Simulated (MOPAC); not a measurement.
# BNH3SeF (SMILES NB(F)[SeH]) at PM6-DH+ (COSMO acetone)

Aim: the vertical ionisation energy of BNH3SeF at PM6-DH+ (COSMO acetone), from 2 runs. 

Program for the calculation: MOPAC 23.2.5.

6 further runs of the same task are left out: 1 that didn't finish, 5 set aside as unsound or not needed.

## 1. The structure to begin with

BNH3SeF has 7 atoms, charge 0, and is taken as a singlet. SMILES: `NB(F)[SeH]`. Geometry: a GFN2-xTB relaxation, a rough one for these elements and not checked as a minimum. This is one conformer, not always the lowest.

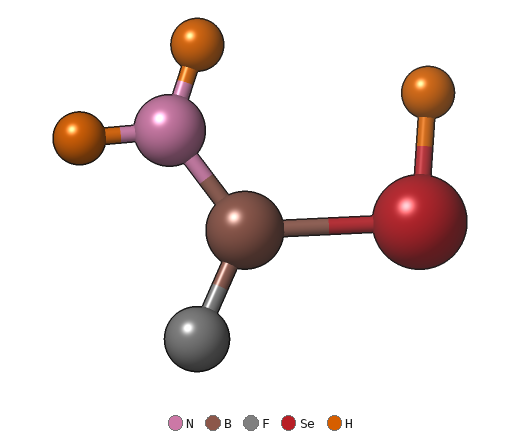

Viewed from a chosen angle; nitrogen pink, boron brown, fluorine grey, selenium red, hydrogen orange.

## 2. The charge distribution at PM6-DH+ (COSMO acetone)

The input, mol.xyz:

```xyz
7

N     -0.313330     0.698060     0.609900
B      0.186780    -0.555510     0.301640
F      0.433620    -1.412170     1.284770
Se     0.561720    -1.160630    -1.507970
H     -0.531180     1.410320    -0.063810
H     -0.493660     0.975120     1.559900
H      0.156060     0.044800    -2.184430
```

The input, job.mop:

```
EPS=20.5 MULLIK 1SCF VECTORS PM6-DH+ AUX(PRECISION=9) THREADS=1
mol.xyz

N  -0.31333 1  0.69806 1  0.60990 1
B   0.18678 1 -0.55551 1  0.30164 1
F   0.43362 1 -1.41217 1  1.28477 1
Se  0.56172 1 -1.16063 1 -1.50797 1
H  -0.53118 1  1.41032 1 -0.06381 1
H  -0.49366 1  0.97512 1  1.55990 1
H   0.15606 1  0.04480 1 -2.18443 1
```

Command:

```bash
$ obabel mol.xyz -omop -xk "EPS=20.5 MULLIK 1SCF VECTORS PM6-DH+ AUX(PRECISION=9) THREADS=1" -O job.mop
$ mopac job.mop
```

job.out:

```text
MOPAC v23.2.5
PM6-DH+ CALCULATION RESULTS

 *  PM6-DH+    - CORRECT DISPERSION AND HYDROGEN BOND TERMS USING PM6-DH+
 *  EPS=20.5   - USE COSMO IMPLICIT SOLVATION MODEL
 *  1SCF       - DO 1 SCF AND THEN STOP
 *  THREADS=1  - MULTI-THREADING NOT USED
 *  AUX        - OUTPUT AUXILIARY INFORMATION
 *  VECTORS    - FINAL EIGENVECTORS TO BE PRINTED
 *  MULLIK     - THE MULLIKEN ANALYSIS TO BE PERFORMED
EPS=20.5 MULLIK 1SCF VECTORS PM6-DH+ AUX(PRECISION=9) THREADS=1
 mol.xyz

   ATOM   CHEMICAL          X               Y               Z
  NUMBER   SYMBOL      (ANGSTROMS)     (ANGSTROMS)     (ANGSTROMS)

     1       N         -0.31333000  *   0.69806000  *   0.60990000  *
     2       B          0.18678000  *  -0.55551000  *   0.30164000  *
     3       F          0.43362000  *  -1.41217000  *   1.28477000  *
     4      Se          0.56172000  *  -1.16063000  *  -1.50797000  *
     5       H         -0.53118000  *   1.41032000  *  -0.06381000  *
     6       H         -0.49366000  *   0.97512000  *   1.55990000  *
     7       H          0.15606000  *   0.04480000  *  -2.18443000  *

          CARTESIAN COORDINATES

    NO.       ATOM           X           Y           Z

     1         N         -0.3133      0.6981      0.6099
     2         B          0.1868     -0.5555      0.3016
     3         F          0.4336     -1.4122      1.2848
     4        Se          0.5617     -1.1606     -1.5080
     5         H         -0.5312      1.4103     -0.0638
     6         H         -0.4937      0.9751      1.5599
     7         H          0.1561      0.0448     -2.1844

 "Third-Generation Hydrogen-Bonding Corrections for Semiempirical QM Methods and Force Fields"

           Empirical Formula: H3 N B F Se  =     7 atoms

      MOLECULAR POINT GROUP   :   Cs

      RHF CALCULATION, NO. OF DOUBLY OCCUPIED LEVELS = 12

          *********************************************
          *                                           *
          *                 WARNING                   *
          *                                           *
          *********************************************

          Dispersion parameters missing for Selenium

          *********************************************
          *                                           *
          *              END OF WARNING               *
          *                                           *
          *********************************************

 -------------------------------------------------------------------------------
 EPS=20.5 MULLIK 1SCF VECTORS PM6-DH+ AUX(PRECISION=9) THREADS=1
 mol.xyz

     1SCF WAS SPECIFIED, SO BFGS WAS NOT USED
     SCF FIELD WAS ACHIEVED

                              PM6-DH+ CALCULATION

          FINAL HEAT OF FORMATION =        117.40952 KCAL/MOL =     491.24142 KJ/MOL
          VAN DER WAALS AREA      =        107.59 SQUARE ANGSTROMS

          DIELECTRIC ENERGY       =         -0.34263 EV
          COSMO AREA              =        107.59 SQUARE ANGSTROMS
          COSMO VOLUME            =         92.77 CUBIC ANGSTROMS

          IONIZATION POTENTIAL    =          9.057977 EV
          HOMO LUMO ENERGIES (EV) =         -9.058 -0.453
          NO. OF FILLED LEVELS    =         12
          MOLECULAR WEIGHT        =        125.7988         POINT GROUP:  Cs

          MOLECULAR DIMENSIONS (Angstroms)

            Atom       Atom       Distance
            H     7    H     6     3.91250
            H     5    F     3     3.24115
            F     3   Se     4     0.00228

          SCF CALCULATIONS        =          2

          WALL-CLOCK TIME         =      0.016 SECONDS
          COMPUTATION TIME        =      0.013 SECONDS

   ATOM   CHEMICAL          X               Y               Z
  NUMBER   SYMBOL      (ANGSTROMS)     (ANGSTROMS)     (ANGSTROMS)

     1       N         -0.31333000  *   0.69806000  *   0.60990000  *
     2       B          0.18678000  *  -0.55551000  *   0.30164000  *
     3       F          0.43362000  *  -1.41217000  *   1.28477000  *
     4      Se          0.56172000  *  -1.16063000  *  -1.50797000  *
     5       H         -0.53118000  *   1.41032000  *  -0.06381000  *
     6       H         -0.49366000  *   0.97512000  *   1.55990000  *
     7       H          0.15606000  *   0.04480000  *  -2.18443000  *

                             CARTESIAN COORDINATES

   1    N       -0.313330000     0.698060000     0.609900000
   2    B        0.186780000    -0.555510000     0.301640000
   3    F        0.433620000    -1.412170000     1.284770000
   4   Se        0.561720000    -1.160630000    -1.507970000
   5    H       -0.531180000     1.410320000    -0.063810000
   6    H       -0.493660000     0.975120000     1.559900000
   7    H        0.156060000     0.044800000    -2.184430000

           Empirical Formula: H3 N B F Se  =     7 atoms

      MOLECULAR POINT GROUP   :   Cs

                EIGENVECTORS

   Root No.       4         5         6         7         8         9        10        11

                 4 a'      5 a'      6 a'      1 a"      7 a'      8 a'      9 a'      2 a"

               -19.102   -17.826   -17.037   -16.387   -15.230   -13.625   -11.618   -11.321

  S   N    1   -0.0441   -0.0041   -0.0093    0.0001   -0.0671   -0.0452   -0.0955    0.0005
  Px  N    1    0.1772   -0.0702    0.1176    0.1196   -0.1372   -0.0321   -0.0753    0.7741
  Py  N    1   -0.4800    0.0411   -0.2824    0.0451    0.4078    0.0715    0.1627    0.2936
  Pz  N    1    0.0649    0.6911   -0.1317    0.0094   -0.2264    0.0594    0.2068    0.0603
  S   B    2    0.5454   -0.2173   -0.0761   -0.0001   -0.0254   -0.0098    0.2356   -0.0009
  Px  B    2   -0.0153    0.0106   -0.1382    0.2505    0.0817    0.0148    0.0935    0.3748
  Py  B    2    0.0057   -0.0796    0.3552    0.0954   -0.2477   -0.0541   -0.1522    0.1427
  Pz  B    2    0.1659    0.2477    0.0404    0.0198    0.1539    0.0695   -0.4309    0.0311
  S   F    3   -0.1273   -0.0334    0.0713    0.0001   -0.0618   -0.0120    0.0076   -0.0000
  Px  F    3   -0.1258   -0.0857   -0.1564    0.8879   -0.2619   -0.0089   -0.0486   -0.2296
  Py  F    3    0.3982    0.2027    0.2551    0.3366    0.6868    0.0719    0.0550   -0.0870
  Pz  F    3   -0.3169    0.1122    0.7416    0.0712    0.0227   -0.2263    0.3371   -0.0195
  S  Se    4   -0.0725    0.1364   -0.0107   -0.0000    0.0362   -0.1914   -0.0973    0.0002
  Px Se    4   -0.0173    0.0614   -0.0260    0.0629    0.0339   -0.1886   -0.1659    0.2776
  Py Se    4    0.0111   -0.1270    0.1070    0.0240   -0.0888    0.5726    0.3147    0.1049
  Pz Se    4    0.1644   -0.1634   -0.1842    0.0051   -0.0018   -0.3745    0.5833    0.0202
  S   H    5   -0.2743   -0.2777   -0.0966   -0.0002    0.3210    0.0195   -0.0304    0.0000
  S   H    6   -0.0768    0.4409   -0.1525   -0.0001   -0.0742    0.0484    0.2042   -0.0007
  S   H    7   -0.0444   -0.0441    0.1137   -0.0000   -0.0570    0.6169    0.0698    0.0000

   Root No.      12        13        14        15        16        17        18        19

                 3 a"     10 a'      4 a"     11 a'     12 a'     13 a'     14 a'     15 a'

                -9.058    -0.453     1.156     1.943     2.741     3.527     5.829     6.952

  S   N    1   -0.0002   -0.1189   -0.0000    0.2069   -0.3271   -0.2893    0.1627    0.0017
  Px  N    1   -0.3331   -0.0500   -0.3808    0.0490   -0.0404   -0.0110   -0.2181    0.0174
  Py  N    1   -0.1264    0.1243   -0.1449   -0.1227    0.0958    0.0353    0.5417   -0.1709
  Pz  N    1   -0.0261    0.0386   -0.0300   -0.0252    0.0573   -0.0287    0.1542    0.6042
  S   B    2    0.0001    0.5898    0.0000   -0.2099    0.2786   -0.1221    0.1768   -0.0352
  Px  B    2    0.0288    0.0716    0.8156    0.0809   -0.1171   -0.2067   -0.1387   -0.0065
  Py  B    2    0.0109   -0.1215    0.3092   -0.2093    0.1752    0.6170    0.3511    0.0544
  Pz  B    2    0.0022   -0.3241    0.0650   -0.0349    0.6311   -0.3461    0.0704   -0.1800
  S   F    3    0.0000   -0.0308   -0.0000   -0.0042   -0.0875    0.1272    0.0191    0.0295
  Px  F    3   -0.0250    0.0200   -0.1663   -0.0155    0.0845   -0.0595    0.0031   -0.0161
  Py  F    3   -0.0095   -0.0915   -0.0632    0.0360   -0.2566    0.2223    0.0031    0.0525
  Pz  F    3   -0.0020    0.1856   -0.0131    0.0257    0.1616   -0.3120   -0.0534   -0.0468
  S  Se    4   -0.0001   -0.0501   -0.0001   -0.0565   -0.0001   -0.0102    0.0016   -0.0022
  Px Se    4    0.8694    0.1770   -0.1772    0.1567    0.0124    0.0649    0.0036    0.0063
  Py Se    4    0.3316   -0.3579   -0.0684   -0.4730   -0.0862   -0.1883   -0.0231   -0.0112
  Pz Se    4    0.0695   -0.5068   -0.0140    0.3011    0.2568    0.0850    0.0643   -0.0258
  S   H    5    0.0001    0.0394    0.0003   -0.1185    0.3461    0.1213   -0.4543    0.5337
  S   H    6    0.0001    0.1028   -0.0001   -0.1246    0.1041    0.3256   -0.4623   -0.5261
  S   H    7    0.0000    0.1363    0.0011    0.6852    0.2181    0.1478    0.0451   -0.0153

              NET ATOMIC CHARGES AND DIPOLE CONTRIBUTIONS

  ATOM NO.   TYPE          CHARGE      No. of ELECS.   s-Pop       p-Pop
    1          N          -0.491606        5.4916     1.45173     4.03987
    2          B           0.254529        2.7455     0.96598     1.77949
    3          F          -0.278515        7.2785     1.94794     5.33058
    4         Se          -0.153531        6.1535     1.98836     4.16517
    5          H           0.282657        0.7173     0.71734
    6          H           0.266790        0.7332     0.73321
    7          H           0.119676        0.8803     0.88032
 DIPOLE           X         Y         Z       TOTAL
 POINT-CHG.    -1.290     3.608    -1.021     3.965
 HYBRID        -0.321     0.741     0.474     0.936
 SUM           -1.611     4.348    -0.548     4.669

          ATOMIC ORBITAL ELECTRON POPULATIONS

     Atom    s        px        py        pz
    1  N   1.45173   1.60095   1.23089   1.20804
    2  B   0.96598   0.49501   0.61642   0.66807
    3  F   1.94794   1.92146   1.73666   1.67245
    4 Se   1.98836   1.81664   1.19979   1.14874
    5  H   0.71734
    6  H   0.73321
    7  H   0.88032

           MULLIKEN POPULATION ANALYSIS

        MULLIKEN POPULATIONS AND CHARGES

      NO.  ATOM   POPULATION      CHARGE
        1    N     5.718037     -0.718037
        2    B     2.553785      0.446215
        3    F     7.303018     -0.303018
        4   Se     6.280280     -0.280280
        5    H     0.652615      0.347385
        6    H     0.670604      0.329396
        7    H     0.821661      0.178339

 *                    *
 * JOB ENDED NORMALLY *
 *                    *

 TOTAL JOB TIME:             0.02 SECONDS

 == MOPAC DONE ==
```

Wall time 0.04 s (1 thread of Arm Neoverse N1, shared host).

Atomic charges (e):

| atom | program's own | Mulliken |
| --- | --- | --- |
| N1 | -0.492 | -0.718 |
| B2 | +0.255 | +0.446 |
| F3 | -0.279 | -0.303 |
| Se4 | -0.154 | -0.280 |
| H5 | +0.283 | +0.347 |
| H6 | +0.267 | +0.329 |
| H7 | +0.120 | +0.178 |

(Part 1 of 2 ends here.)
